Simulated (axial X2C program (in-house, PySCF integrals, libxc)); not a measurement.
# Relativistic diatomic calculation for SbF

- system: SbF, single determinant with Ω = 2 (not the lowest found). The distance is the PBE0 minimum at charge 0.
- method: expectation values, HF and Kohn-Sham, two-component X2C with atomic mean-field Coulomb and Gaunt terms, Sb dyall-cv3z, F dyall-av3z (cores contracted) (axial X2C program (in-house, PySCF integrals, libxc))

## The input
```
{"zs": [51, 9], "q": 0, "bas": ["dyall-cv3z", "dyall-av3z"], "r0": 2.04, "levels": ["PBE0", "HF", "r2SCAN", "LDA", "BP86"], "nst": 3}
```

The line is the task of a batch: nuclear charges, charge, bases, the levels to run, a first guess of the distance and further settings. This report covers the levels named above. The log is that of the reference distance, started from orbitals converged before.

Hardware: 1 thread of Arm Neoverse V2, 24 GiB of memory available, shared host.

The run was one of a batch that the task file lists, launched with:
```bash
python <driver script> task.json out
```

## Output
```
two-component X2C + atomic mean field  PBE0
basis functions 178  fitting functions 924  grid points 5079
iter        total energy     max residual
   1      -6577.624534279     7.08e-06
   2      -6577.624534280     4.83e-06
converged
one-electron -9283.13925435  Coulomb 2765.40557207  exact exchange -44.82046479  xc functional -137.26977404  nuclear repulsion 125.98150405  atomic mean-field constant -3.78211722
```

## Expectation values by level of theory

```
                                             quantity  PBE0    HF  r2SCAN   LDA  BP86
effective field for an electron dipole moment (GV/cm)  2.72  4.12    2.22  2.54  2.40
           field gradient at the first nucleus (a.u.)  4.25  4.34    4.43  4.37  4.24
          field gradient at the second nucleus (a.u.)  1.43  1.40    1.39  1.37  1.38
                           A∥/gI, first nucleus (MHz)  1190  1150    1150  1220  1180
                          A∥/gI, second nucleus (MHz)  49.0  34.7    53.2  59.0  57.3
```

Each column comes from one determinant with 2 or more unpaired spinors, which can mix states, in a basis with contracted cores. The spread over the levels shows only part of the uncertainty.

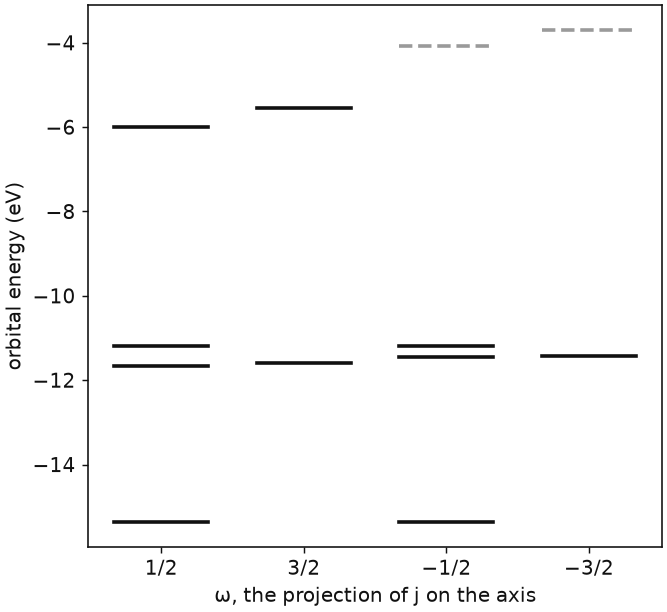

Figure 1. Orbital energies (PBE0) near the frontier at 1.93 Å, filled (solid) and empty (dashed). The highest filled spinor (3/2; 88 % Sb p, 7 % F p) lies at −5.56 eV, the lowest empty one (−1/2; 88 % Sb p, 8 % F p) at −4.08 eV.

## Summary

- outcome: converged
- wall time: 1.9 s
- peak memory: 0.33 GiB
